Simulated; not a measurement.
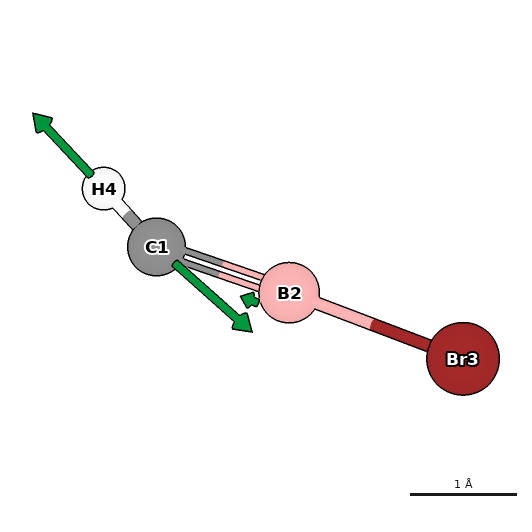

Arrows show the forces on the atoms, 0.04 Å of arrow for 1 eV/Å; forces under a tenth of the largest aren't drawn. State: charge −1, singlet. Level of theory: PBE-D4/def2-TZVPPD.

**On which atom is the force largest, and how large is it?**

On C1: 27.08 eV/Å.

**Along which bond is the force strongest?**

C1–H4, now 0.812 Å: the forces push its atoms apart, so a first step downhill lengthens it.

List the force components in the frame of the picture (x right, y up, z towards the viewer), in eV/Å.

```csv
atom,Fx,Fy,Fz
C1,18.60,−16.58,10.61
B2,−4.33,1.68,−1.90
Br3,−0.19,−0.10,−0.05
H4,−14.08,15.00,−8.65
```

The PBE-D4/def2-TZVPPD run behind this (4 atoms in its input) took 1 s of wall time on 4 threads (processor not recorded). The program was a development build.
